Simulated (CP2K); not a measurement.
# The N K edge of isocyanoethylene in the gas phase

Isocyanoethylene (C₃H₃N) as a free molecule: its N 1s excitations, computed by linear-response time-dependent DFT in CP2K (PBE with 45 % exact exchange, aug-cc-pVDZ basis) at a relaxed geometry; the core level is corrected by the GW2X method. Each line is drawn as a Gaussian of 0.4 eV full width. The dashed line marks the ionisation threshold.

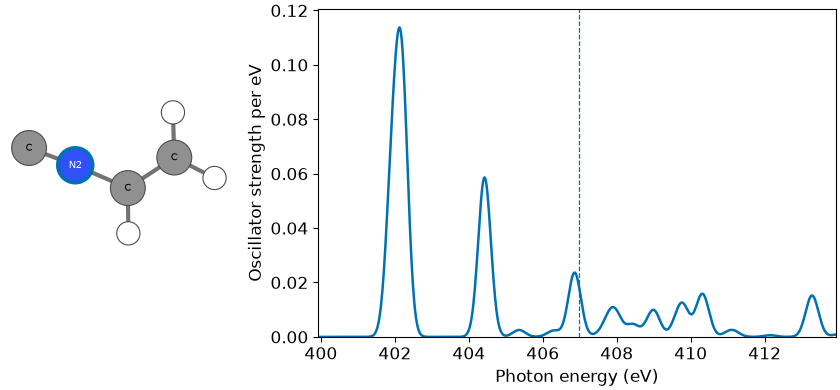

The first maximum lies at 402.1 eV, 4.9 eV below the threshold at 407.0 eV. N 1s lines computed in this way usually lie within about 1 eV of measured ones; vibrations are left out. Past the threshold the finite basis replaces the continuum by separate lines, which shouldn't be read one by one.

The run (CP2K, core-level spectrum, PBEh(45%), all-electron, C3H3N, 7 atoms, basis aug-cc-pVDZ) took 12 s on 2 threads of Arm Neoverse V2, shared host.
